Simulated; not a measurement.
A series of calculations on SiCCl$_{4}$F$_{3}$

### Relaxation

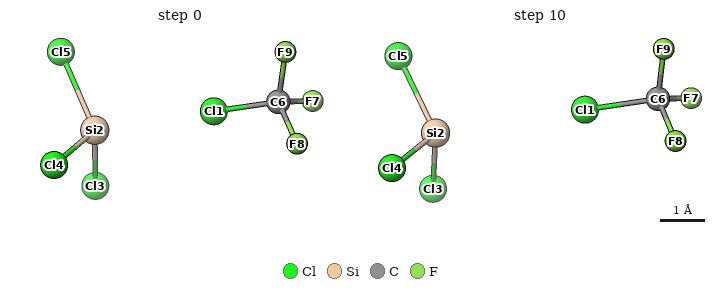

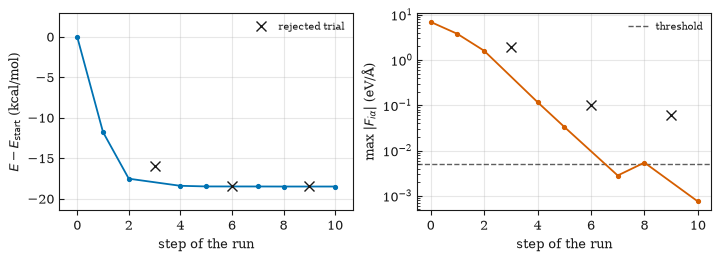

First and last geometry of a relaxation of SiCCl4F3 (multiplicity 2) (started from a transition state, displaced along its imaginary mode), with the history of the run. The picture is a ball-and-stick view, seen at a tilt.

These are results of UKS PBE0-D4/def2-TZVP, not measurements. Set-up: force threshold 0.005 eV/Å; at most 200 steps.

Question: What do the curves and the structures tell?

Answer: It converged. After 7 accepted moves (10 points after the start) the energy has fallen by 18.5 kcal/mol. Largest force component: 6.9 eV/Å at the start, 0.00075 eV/Å at the end. The line search rejected the trial steps at points 3, 6, 9 of the run, counted from 0. The forces were under the threshold at step 7 (counted from 0), but the run went on from there. The largest move after the best rigid fit is that of Cl5, 0.54 Å. Largest moves by element: Cl 0.54 Å, C 0.47 Å, Si 0.46 Å, F 0.45 Å. Some distances before and after: Cl1–Si2 2.880 → 3.614 Å, Cl1–C6 1.557 → 1.761 Å, C6–F7 1.328 → 1.321 Å, Si2–Cl3 2.034 → 2.040 Å. Among the angles between lasting bonds that change: Cl3–Si2–Cl4 111.8° → 109.7°. The run took about 23 s of wall time on a shared GPU.

| step | E − E(0), kcal/mol | largest force component, eV/Å | note |
| --- | --- | --- | --- |
| 0 | 0.00 | 6.9339 |  |
| 1 | -11.75 | 3.7775 |  |
| 2 | -17.51 | 1.6012 |  |
| 3 | -15.88 | 1.8964 | rejected |
| 4 | -18.38 | 0.1173 |  |
| 5 | -18.46 | 0.0333 |  |
| 6 | -18.46 | 0.1023 | rejected |
| 7 | -18.47 | 0.0028 |  |
| 8 | -18.47 | 0.0054 |  |
| 9 | -18.47 | 0.0617 | rejected |
| 10 | -18.47 | 0.0007 |  |

Limits of the set-up: the start holds two separate molecules, 2.9 Å apart at their closest, whose relative position is a soft coordinate.

### Relaxation

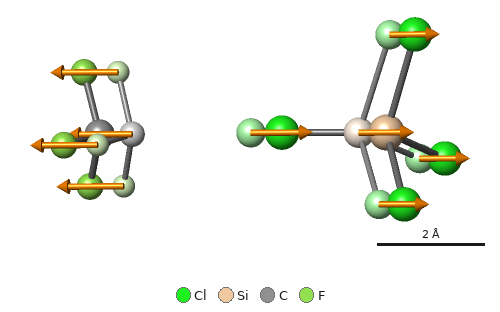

A relaxation of SiCCl4F3 (multiplicity 2) (started from a transition state, displaced along its imaginary mode). The starting structure is drawn faded, the final one solid; orange arrows show the displacements, 2 times their true length. The two geometries are superimposed by the best rigid fit.

The picture is a ball-and-stick view, seen at a tilt.

Method: UKS PBE0-D4/def2-TZVP. Set-up: force threshold 0.005 eV/Å; at most 200 steps.

Question: What did the optimiser do to the structure, and how much energy did it gain?

Answer: The largest moves after the best rigid fit, 0.66 Å, are those of F atoms. Largest moves by element: F 0.66 Å, C 0.63 Å, Cl 0.60 Å, Si 0.54 Å. Some distances before and after: C–Cl 2.298 → 3.527 Å, Cl–Si 2.089 → 2.024 Å, Cl–Si 2.035 → 2.021 Å, C–F 1.303 → 1.312 Å. The energy falls by 52.4 kJ/mol in 8 accepted moves (10 points after the start). The largest force component goes from 1.8 to 0.0023 eV/Å. The line search rejected the trial steps at points 4, 8 of the run, counted from 0.

### Reaction

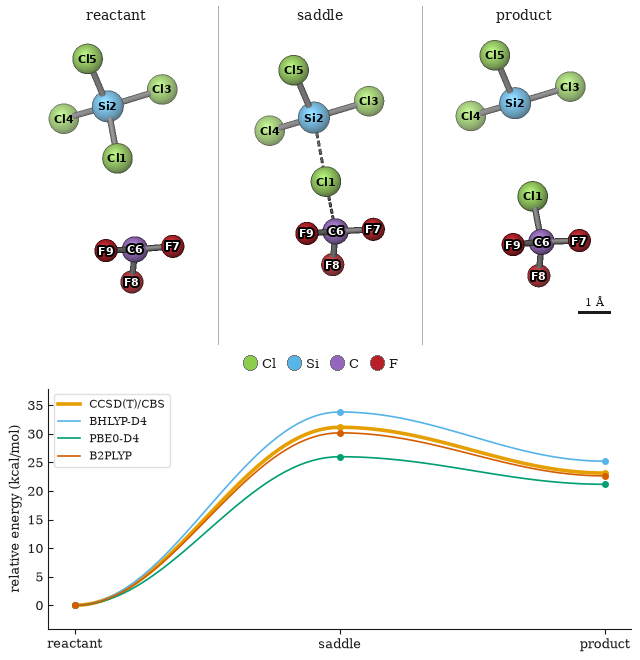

A reaction step of SiCCl4F3 (multiplicity 2), with its energy diagram. The picture is a ball-and-stick view, seen from a free direction. Dashed sticks mark bonds that form or break.

Stationary points at PBE0-D4/def2-TZVP, single-point energies with CCSD(T)/CBS, BHLYP-D4, PBE0-D4, B2PLYP (def2-TZVPP where no basis is named). The energies are electronic, without zero-point or thermal terms, and both ends are the minima reached downhill from the saddle, with any fragments still in contact. CCSD(T)/CBS stands for a frozen-core estimate: MP2 correlation extrapolated from def2-TZVPP and def2-QZVPP, CCSD(T) minus MP2 from the smaller set.

What happens, and what does it cost?

Counted by bonded pieces, the reactant holds CF₃ + SiCl₄ and the product holds CClF₃ + SiCl₃. From the reactant over the saddle to the product, a bond forms: Cl1–C6 (3.53 → 1.93 → 1.76 Å). A bond breaks: Cl1–Si2 (2.02 → 2.48 → 3.61 Å). The saddle has one imaginary mode, 278i cm⁻¹. With CCSD(T)/CBS the barrier is 31.2 kcal/mol from the reactant and 8.0 kcal/mol from the product, and the product lies 23.1 kcal/mol above the reactant.

```tsv
level	barrier from the reactant (kcal/mol)	barrier from the product (kcal/mol)	the product less the reactant (kcal/mol)
CCSD(T)/CBS	31.2	8.0	23.1
BHLYP-D4	33.8	8.6	25.2
PBE0-D4	26.0	4.8	21.2
B2PLYP	30.2	7.5	22.6
```

Against CCSD(T)/CBS, B2PLYP comes closest on the barrier from the reactant (−1.0 kcal/mol) and PBE0-D4 misses most (−5.2 kcal/mol).

Limits of the set-up: the start holds two separate molecules, 3.5 Å apart at their closest, whose relative position is a soft coordinate.

### Reaction

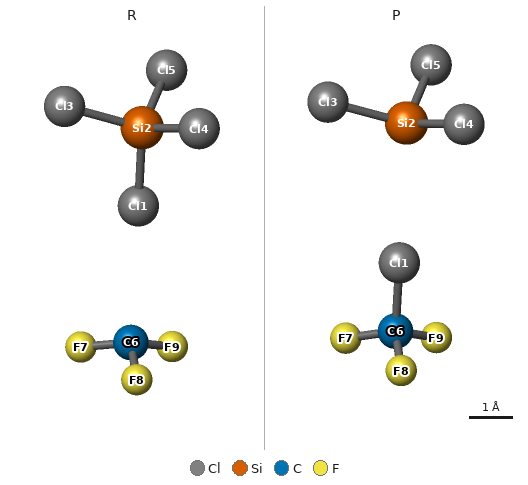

Reactant (R) and product (P) of one elementary step of SiCCl₄F₃ (multiplicity 2). The picture is a ball-and-stick view, seen from a free direction.

Stationary points at PBE0-D4/def2-TZVP, single-point energies with PBE0-D4, PBE-QIDH, BLYP-D4 (def2-TZVPP where no basis is named). The energies are electronic, without zero-point or thermal terms, and both ends are the minima reached downhill from the saddle, with any fragments still in contact.

R:
```xyz
9

Cl   -0.0846    0.0221   -0.5687
Si   -0.4064    0.0542   -2.5662
Cl   -0.2027   -1.8142   -3.3090
Cl   -2.2760    0.7280   -2.9340
Cl    0.9391    1.2810   -3.4432
C     0.4625   -0.0597    2.9142
F     1.4046   -0.9448    3.1412
F    -0.6700   -0.4091    3.4778
F     0.8335    1.1425    3.2876
```

P:
```xyz
9

Cl    0.1453   -0.0094    0.8843
Si   -0.4234    0.0598   -2.6843
Cl   -0.2170   -1.8318   -3.4206
Cl   -2.3133    0.7375   -3.0477
Cl    0.9341    1.2965   -3.5735
C     0.4161   -0.0544    2.6236
F     1.3598   -0.9320    2.9142
F    -0.6951   -0.4016    3.2479
F     0.7935    1.1355    3.0559
```

> Predict the saddle point between them and the barrier.

Counted by bonded pieces, R holds CF₃ + SiCl₄ and P holds CClF₃ + SiCl₃. From R over the saddle to P, a bond forms: Cl1–C6 (3.53 → 1.93 → 1.76 Å). A bond breaks: Cl1–Si2 (2.02 → 2.48 → 3.61 Å). The saddle has one imaginary mode, 278i cm⁻¹. With PBE0-D4 the barrier is 108.8 kJ/mol from R and 20.2 kJ/mol from P, and P lies 88.6 kJ/mol above R.

```tsv
level	barrier from R (kJ/mol)	barrier from P (kJ/mol)	P less R (kJ/mol)
PBE0-D4	108.8	20.2	88.6
PBE-QIDH	134.6	35.7	98.8
BLYP-D4	88.9	6.4	82.4
```

Saddle geometry:

```xyz
9

Cl    0.0570    0.0042    0.3210
Si   -0.3374    0.0456   -2.1321
Cl   -0.1290   -1.8413   -2.8618
Cl   -2.2219    0.7246   -2.4846
Cl    1.0229    1.2829   -3.0018
C     0.3531   -0.0456    2.2247
F     1.2943   -0.9249    2.4858
F    -0.7658   -0.3932    2.8199
F     0.7267    1.1477    2.6288
```

The saddle point in the same view, with dashed sticks for the bonds that form or break:

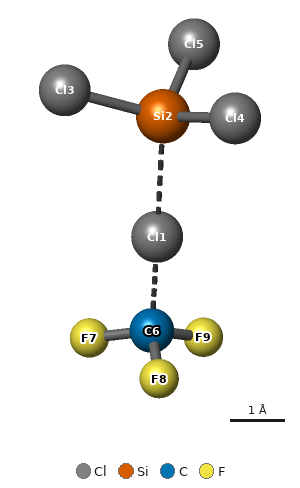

Limits of the set-up: the start holds two separate molecules, 3.5 Å apart at their closest, whose relative position is a soft coordinate.

Hardware used for the timed run behind this: one NVIDIA H100 GPU, with 4 threads of AMD EPYC 7R13. The host and GPU were shared, and the program was a development build.
